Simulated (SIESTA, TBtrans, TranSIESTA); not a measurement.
# H2 in line between two Co chains: electron transport, part 3 of 3

Aim: the magnetoresistance of H2 in line between two Co chains. The current runs along the third cell vector; the first and last atoms are layers of the leads.

SIESTA 5.4.2, TranSIESTA 5.4.2 and TBtrans 5.4.2; LDA, numerical atomic orbitals (DZP), PseudoDojo norm-conserving files converted to PSML; Green functions with half-infinite leads (the session's first sound run).

So far, conductance (G₀): step 4 (T(E) at 0 V, case parallel) 1.08.

### Step 5. The second electrode, moments turned, case antiparallel

This step: LDA, numerical atomic orbitals (DZP), PseudoDojo norm-conserving files converted to PSML; periodic bulk run (SIESTA 5.4.2).

System of this step: principal layer of the right lead, moments turned. The cell holds 4 atoms: 4 Co. Its edges and angles: a = 9.000 Å, b = 9.000 Å, c = 8.600 Å, α = 90.0°, β = 90.0°, γ = 90.0°. Vacuum lies along a and b. The structure's axis is c.

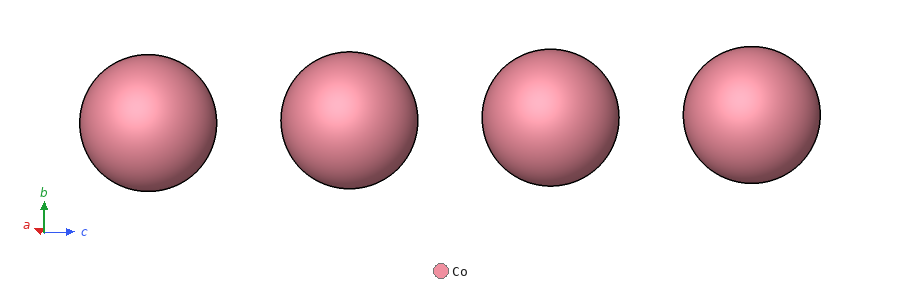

The cell of this step (cobalt pink).

With opposed moments the two leads differ, so the upper one needs an electrode run of its own, started with the moments turned.

ELECR.fdf

```
SystemLabel ELECR
NumberOfAtoms 4
NumberOfSpecies 2
%block ChemicalSpeciesLabel
  1 27 Co
  2 1 H
%endblock ChemicalSpeciesLabel
LatticeConstant 1.0 Ang
%block LatticeVectors
  9.000000 0.000000 0.000000
  0.000000 9.000000 0.000000
  0.000000 0.000000 8.600000
%endblock LatticeVectors
AtomicCoordinatesFormat Ang
%block AtomicCoordinatesAndAtomicSpecies
  4.500000 4.500000 1.075000 1
  4.500000 4.500000 3.225000 1
  4.500000 4.500000 5.375000 1
  4.500000 4.500000 7.525000 1
%endblock AtomicCoordinatesAndAtomicSpecies
%block DM.InitSpin
  1 -2.00
  2 -2.00
  3 -2.00
  4 -2.00
%endblock DM.InitSpin
XC.Functional LDA
XC.Authors PW92
PAO.BasisSize DZP
PAO.EnergyShift 0.01 Ry
PAO.SplitNorm 0.15
Mesh.Cutoff 300 Ry
ElectronicTemperature 300 K
Spin polarized
MaxSCFIterations 200
SCF.MustConverge true
SCF.DM.Tolerance 0.0001
SCF.H.Tolerance 0.001 eV
SCF.Mixer.Method Pulay
SCF.Mixer.Weight 0.05
SCF.Mixer.History 10
WriteMullikenPop 1
%block kgrid.MonkhorstPack
  1 0 0 0.0
  0 1 0 0.0
  0 0 36 0.0
%endblock kgrid.MonkhorstPack
Diag.ParallelOverK true
TS.HS.Save true
TS.DE.Save true
```

Launch:

```sh
$ OMP_NUM_THREADS=1 mpirun -n 2 siesta ELECR.fdf > antiparallel.lead2.out
```

Output:

```text
[set-up: chosen lines alone; mixer, timer, moment and ruler lines and repeats of a warning are left out throughout]
                           *  WELCOME TO SIESTA  *
reinit: Reading from file ELECR.fdf
reinit: System Label: ELECR
Semicore shell(s) with  8 electrons included in the valence for Co
# WARNING: This information might be incomplete!
siesta: System type = chain
initatomlists: Number of atoms, orbitals, and projectors:      4    76    72
redata: Spin configuration                          = collinear
redata: Mesh Cutoff                                 =   300.0000 Ry
redata: Max. number of SCF Iter                     =      200
Total number of electrons:    68.000000
siesta: k-grid: Number of k-points = 19
Attempting to read DM from file... Failed...
InitMesh: MESH = 96 x 96 x 90 = 829440
InitMesh: Mesh cutoff (required, used) =   300.000   302.684 Ry
[...]
iscf     Eharris(eV)        E_KS(eV)     FreeEng(eV)     dDmax    Ef(eV) dHmax(eV)
   scf:    1   -16584.572456   -16599.168351   -16599.204792  0.769929 -1.993657 13.465115
   scf:    2   -16608.428645   -16604.119803   -16604.153394  0.098929 -2.419862  9.852148
   scf:    3   -16611.711407   -16609.410637   -16609.440754  0.230221 -3.527378  1.792845
   scf:    4   -16607.540755   -16608.981553   -16609.012084  0.120916 -4.201571  3.025693
   scf:    5   -16609.570950   -16609.582494   -16609.612713  0.129555 -3.511489  0.631169
   scf:    6   -16609.508127   -16609.549320   -16609.579554  0.021486 -3.417827  1.005182
   scf:    7   -16609.596945   -16609.597676   -16609.627587  0.038794 -3.609808  0.129664
   scf:    8   -16609.565462   -16609.588307   -16609.618572  0.017820 -3.518960  0.436262
   scf:    9   -16609.595953   -16609.592319   -16609.622542  0.003293 -3.536042  0.344452
   scf:   10   -16609.596411   -16609.598330   -16609.628207  0.014406 -3.620166  0.101695
   scf:   11   -16609.596859   -16609.597650   -16609.627506  0.001771 -3.630797  0.154406
   scf:   12   -16609.599222   -16609.598561   -16609.628448  0.002666 -3.615045  0.073788
   scf:   13   -16609.598930   -16609.598827   -16609.628742  0.002235 -3.602414  0.010514
   scf:   14   -16609.598830   -16609.598829   -16609.628743  0.000063 -3.602039  0.008947
   scf:   15   -16609.598830   -16609.598830   -16609.628746  0.000123 -3.601358  0.005309
   scf:   16   -16609.598832   -16609.598832   -16609.628748  0.000278 -3.600268  0.002554
   scf:   17   -16609.598833   -16609.598832   -16609.628748  0.000089 -3.600648  0.000012
SCF Convergence by DM+H criterion
max |DM_out - DM_in|         :     0.0000889547
max |H_out - H_in|      (eV) :     0.0000115869
SCF cycle converged after 17 iterations
[...]
siesta: E_KS(eV) =           -16609.5988
[...]
Max    0.029101    constrained
[...]
siesta: Final energy (eV):
siesta:  Band Struct. =   -2441.546185
siesta:       Kinetic =    7447.760003
siesta:       Hartree =   13565.529817
siesta:         Edftu =       0.000000
siesta:       Eso     =       0.000000
siesta:    Ext. field =       0.000000
siesta:         Exch. =   -2819.881842
siesta:         Corr. =    -200.667217
siesta:     Bulk bias =       0.000000
siesta:   Exch.-corr. =   -3020.549059
siesta:  Ion-electron =  -34742.643758
siesta:       Ion-ion =     140.304165
siesta:       Ekinion =       0.000000
siesta: D3 dispersion =       0.000000
siesta:         Total =  -16609.598832
siesta:         Fermi =      -3.600648
[...]
WARNING: BASIS_ENTHALPY and BASIS_HARRIS_ENTHALPY files are deprecated. They will be removed in future releases.
[...]
Mulliken Atomic Populations:
Atom #   charge [q] valence [e]      Sz [e]  Species
     1    -0.000000   17.000000   -2.266707  Co
     2     0.000000   17.000000   -2.266707  Co
     3    -0.000000   17.000000   -2.266707  Co
     4     0.000000   17.000000   -2.266707  Co
-------------------------------------------
 Total     0.000000               -9.066827
[...]
Job completed
Job completed
```

Elapsed: 5.5 s, on 2 MPI ranks of Arm Neoverse V2, shared host; peak memory 0.42 GiB.

Numbers from this step:

- orbitals: 76

### Step 6. Self-consistent junction, 0 V, case antiparallel

This step: LDA, numerical atomic orbitals (DZP), PseudoDojo norm-conserving files converted to PSML; open system by non-equilibrium Green functions (TranSIESTA 5.4.2).

System of this step: H2 in line between two Co chains, antiparallel. The cell holds 14 atoms: 12 Co and 2 H. Cell: a = 9.000 Å, b = 9.000 Å, c = 27.112 Å, α = 90.0°, β = 90.0°, γ = 90.0°. Regions: left electrode layer, 4 atoms (4 Co); scattering region, 6 atoms (4 Co and 2 H); right electrode layer, 4 atoms (4 Co). Vacuum lies along a and b. The structure's axis is c.

Changed here: antiparallel.

DEV.fdf

```
SystemLabel DEV
NumberOfAtoms 14
NumberOfSpecies 2
%block ChemicalSpeciesLabel
  1 27 Co
  2 1 H
%endblock ChemicalSpeciesLabel
LatticeConstant 1.0 Ang
%block LatticeVectors
  9.000000 0.000000 0.000000
  0.000000 9.000000 0.000000
  0.000000 0.000000 27.112400
%endblock LatticeVectors
AtomicCoordinatesFormat Ang
%block AtomicCoordinatesAndAtomicSpecies
  4.500000 4.500000 1.075000 1
  4.500000 4.500000 3.225000 1
  4.500000 4.500000 5.375000 1
  4.500000 4.500000 7.525000 1
  4.500000 4.500000 9.675000 1
  4.500000 4.500000 11.825000 1
  4.500000 4.500000 13.131200 2
  4.500000 4.500000 13.981200 2
  4.500000 4.500000 15.287400 1
  4.500000 4.500000 17.437400 1
  4.500000 4.500000 19.587400 1
  4.500000 4.500000 21.737400 1
  4.500000 4.500000 23.887400 1
  4.500000 4.500000 26.037400 1
%endblock AtomicCoordinatesAndAtomicSpecies
%block DM.InitSpin
  1 2.00
  2 2.00
  3 2.00
  4 2.00
  5 2.00
  6 2.00
  9 -2.00
  10 -2.00
  11 -2.00
  12 -2.00
  13 -2.00
  14 -2.00
%endblock DM.InitSpin
XC.Functional LDA
XC.Authors PW92
PAO.BasisSize DZP
PAO.EnergyShift 0.01 Ry
PAO.SplitNorm 0.15
Mesh.Cutoff 300 Ry
ElectronicTemperature 300 K
Spin polarized
MaxSCFIterations 200
SCF.MustConverge true
SCF.DM.Tolerance 0.002
SCF.H.Tolerance 0.03 eV
TS.SCF.DM.Tolerance 0.0001
TS.SCF.H.Tolerance 2.205e-04 Ry
SCF.Mixer.Method Pulay
SCF.Mixer.Weight 0.05
SCF.Mixer.History 10
WriteMullikenPop 1
%block kgrid.MonkhorstPack
  1 0 0 0.0
  0 1 0 0.0
  0 0 6 0.0
%endblock kgrid.MonkhorstPack
%block TS.Elecs
  Left
  Right
%endblock TS.Elecs
%block TS.Elec.Left
  HS ELEC.TSHS
  DM-init bulk
  chemical-potential Left
  semi-inf-direction -A3
  electrode-position 1
  bulk true
  Eta 0.0001 eV
  Out-of-core true
  tbt.Out-of-core false
%endblock TS.Elec.Left
%block TS.Elec.Right
  HS ELECR.TSHS
  DM-init bulk
  chemical-potential Right
  semi-inf-direction +A3
  electrode-position end -1
  bulk true
  Eta 0.0001 eV
  Out-of-core true
  tbt.Out-of-core false
%endblock TS.Elec.Right
%block TS.ChemPots
  Left
  Right
%endblock TS.ChemPots
%block TS.ChemPot.Left
  mu V/2
  contour.eq
    begin
      C-Left
      T-Left
    end
%endblock TS.ChemPot.Left
%block TS.Contour.C-Left
  part circle
  from -120.0 eV + V/2 to -10 kT + V/2
  points 40
  method g-legendre
%endblock TS.Contour.C-Left
%block TS.Contour.T-Left
  part tail
  from prev to inf
  points 10
  method g-fermi
%endblock TS.Contour.T-Left
%block TS.ChemPot.Right
  mu -V/2
  contour.eq
    begin
      C-Right
      T-Right
    end
%endblock TS.ChemPot.Right
%block TS.Contour.C-Right
  part circle
  from -120.0 eV - V/2 to -10 kT - V/2
  points 40
  method g-legendre
%endblock TS.Contour.C-Right
%block TS.Contour.T-Right
  part tail
  from prev to inf
  points 10
  method g-fermi
%endblock TS.Contour.T-Right
TS.Elecs.Neglect.Principal true
TS.Contours.Eq.Pole 2.5 eV
%block TS.Contours.nEq
  neq
%endblock TS.Contours.nEq
%block TS.Contour.nEq.neq
  part line
  from -|V|/2 - 5 kT to |V|/2 + 5 kT
  delta 0.02 eV
  method mid-rule
%endblock TS.Contour.nEq.neq
SaveElectrostaticPotential true
DM.UseSaveDM true
SolutionMethod transiesta
TS.Voltage 0 eV
TS.SCF.dQ.Converge false
TS.Contours.nEq.Eta 0.005 eV
```

Launch:

```sh
$ OMP_NUM_THREADS=1 mpirun -n 2 siesta DEV.fdf > antiparallel.scf0.out
```

Output:

```text
[...]
initatomlists: Number of atoms, orbitals, and projectors:     14   238   226
siesta: k-grid: Number of k-points = 4
ts: Voltage                                         =    0.0000 Volts
Attempting to read DM, EDM from TSDE file... Failed...
Attempting to read DM from file... Failed...
InitMesh: MESH = 96 x 96 x 288 = 2654208
[...]
iscf     Eharris(eV)        E_KS(eV)     FreeEng(eV)     dDmax    Ef(eV) dHmax(eV)
[...]
ts-scf:   13   -60502.559706   -60502.544704   -60502.544704  0.004913 -3.662941  0.091231
[...]
ts-q:    69.369    67.404     0.607    67.404     0.607 -0.141E-01 -0.193E-04
ts-scf:   16   -60502.550371   -60502.550160   -60502.550160  0.000017 -3.662941  0.001650
[...]
SCF Convergence by DM+H criterion
max |DM_out - DM_in|         :     0.0000174858
max |H_out - H_in|      (eV) :     0.0016504671
     Q(TS) - Q(dev)          :    -0.0140534517
SCF cycle converged after 16 iterations
Total charge                  [Q]  :    102.99296    102.99298    205.98595
Excess charge                [dQ]  : -1.40535E-02
siesta:         Total =  -49858.115099
siesta:         Fermi =      -3.662941
dhscf: Vacuum level (max, mean) =   -0.012142   -0.091050 eV
Job completed
```

Run time: 79 s. Hardware: 2 MPI ranks; peak memory 0.69 GiB.

This step gave:

```yaml
orbitals: 238
excess_charge_of_the_open_region: -0.0141 e
```

The open region is not held to a fixed charge; it ends 0.014 electron under neutrality, which is small. The largest force on an atom between the electrode layers and over 3 Å from them is 6.2 eV/Å, so this geometry lies far from its minimum at this level.

### Step 7. Transmission at zero bias, case antiparallel

This step: LDA, numerical atomic orbitals (DZP), PseudoDojo norm-conserving files converted to PSML; open system by non-equilibrium Green functions (TBtrans 5.4.2).

TBT.fdf

```
TS.Voltage 0 eV
%block TBT.k
  1 0 0 0.0
  0 1 0 0.0
  0 0 1 0.0
%endblock TBT.k
%block TBT.Contour.line
  from -2.0125 eV to 2.0125 eV
  delta 0.025 eV
  method mid-rule
%endblock TBT.Contour.line
TBT.T.Bulk true
TBT.DOS.Gf true
TBT.T.Eig 3
TBT.Elecs.Eta 0.0001 eV
TBT.DOS.A true
TBT.Current.Orb true
%include DEV.fdf
```

Launch:

```sh
$ OMP_NUM_THREADS=1 mpirun -n 2 tbtrans TBT.fdf > antiparallel.tbt0.out
```

Output:

```text
[set-up: chosen lines alone; mixer, timer, moment and ruler lines and repeats of a warning are left out throughout]
                           *  WELCOME TO TBtrans  *
reinit: Reading from file TBT.fdf
reinit: System Label: DEV
tbt: Number of transport k-points = 1
tbt: Electronic temperature (reference)             =  300.0000 K
tbt: No applied bias
tbt:           >> Electrodes <<
tbt: >> Left
tbt:   Chemical shift                               =    0.000000 eV
tbt:   Electronic temperature                       =  300.000000 K
[...]
Left principal cell is perfect!
 Right principal cell is perfect!
Region (6): [A]-device
  [ 5 -- 10 ]
  [ 1 -- 4 ]
  [ 5 -- 7 ]
  [ 11 -- 14 ]
  [ 8 -- 10 ]
Region (2): [TRI] device region
tbt: [memory] sum of electrode and sparse: 1.038 MB
tbt: Estimated file size of DEV.TBT_UP.nc: 3.562 MB
[...]
Currents (ensure entire Fermi function window):
Left -> Right, V [V] / I [A]:  0.00000     V /  0.00000     A
Left -> Right, V [V] / P [W]:  0.00000     V /  0.00000     W
[...]
tbt: Estimated file size of DEV.TBT_DN.nc: 3.562 MB
[...]
Currents (ensure entire Fermi function window):
Left -> Right, V [V] / I [A]:  0.00000     V /  0.00000     A
Left -> Right, V [V] / P [W]:  0.00000     V /  0.00000     W
```

Elapsed: 8 s, on 2 MPI ranks; peak memory 0.19 GiB.

This step gave:

```
transmission of spin up   : 0.9262
transmission of spin down : 0.9262
conductance               : 0.9260 G₀
thermopower               : 0.5642 μV/K
```

Each spin. The transmission, up = down by energy, zero at the Fermi level:

```
energy (eV)  transmission, up = down
    -2.0000                    0.960
    -1.7500                    0.933
    -1.5000                     1.09
    -1.2500                     1.16
    -1.0000                     1.14
    -0.7500                    0.999
    -0.5000                    0.932
    -0.2500                    0.941
     0.0000                    0.926
     0.2500                    0.906
     0.5000                    0.886
     0.7500                    0.868
     1.0000                    0.849
     1.2500                    0.845
     1.5000                    0.868
     1.7500                    0.881
     2.0000                    0.888
```

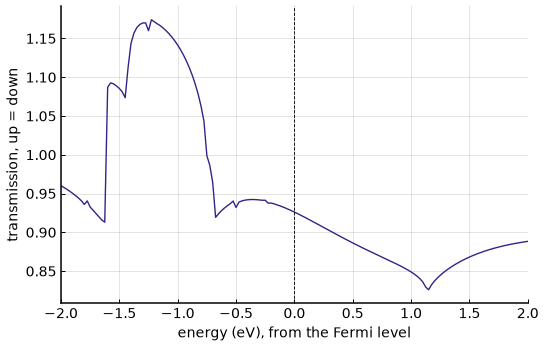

Transmission, up = down, plotted against energy.

The conductance is 0.926 G0, 15 % under that of the case parallel. The largest eigenchannels at the Fermi level pass 0.93 and 0.93. By hand: Mott's formula S = −(π²k²T/3e) d ln T/dE has the factor 7.33 µV/K × eV at 300 K; T(−0.05 eV) = 1.859 and T(+0.05 eV) = 1.845 give a slope of -0.0777 per eV and S ≈ 0.569 µV/K, against 0.564 from the full integral.

### Step 8. Magnetoresistance

This step: magnetoresistance from the two alignments (SIESTA post-processed).

The two alignments give the magnetoresistance, (G parallel − G antiparallel) / G antiparallel.

This step gave:

| Property | Result |
| --- | --- |
| conductance, parallel | 1.084 G₀ |
| conductance, antiparallel | 0.9260 G₀ |
| magnetoresistance | 17.10 % |

### Step 9. Results

- conductance, parallel: 1.08 G₀
- conductance, antiparallel: 0.926 G₀
- magnetoresistance: 17.1 %

What this shows: Turning one lead's moments takes the conductance from 1.08 to 0.926 G0, a magnetoresistance of (1.084 − 0.9260) / 0.9260 = 17.1 %. In the case parallel the junction passes 31 % of what the lead's channels allow. Its spin polarisation (up − down)/(up + down) at the Fermi level is -31 %, and it runs from -31 to -30 % within 0.08 eV. The geometry stands as built, unrelaxed; at zero bias the first case bears forces up to 6.1 eV/Å on atoms away from the electrode layers. The leads are evenly spaced chains of single atoms, an idealisation: real ones can dimerise or buckle. Moments are collinear throughout. Of the session's 8 records, 1 is not shown: repeated electrode runs and relaxations, cycles of the same form as earlier ones, some side tests of settings, or summaries that rest on unsound runs.

[Logs are printed without paths, hosts, clocks, repeated set-up lines and the standing remarks that a program may print on its own settings, such as how far it seeks lower states.]

[Hosts, paths, dates, database ids (printed as entryN), source tags and the programs' standing remarks are cut or masked in the printed files.]

[The hand estimate by Mott's formula is printed only where it lies within 25 % of the full integral.]
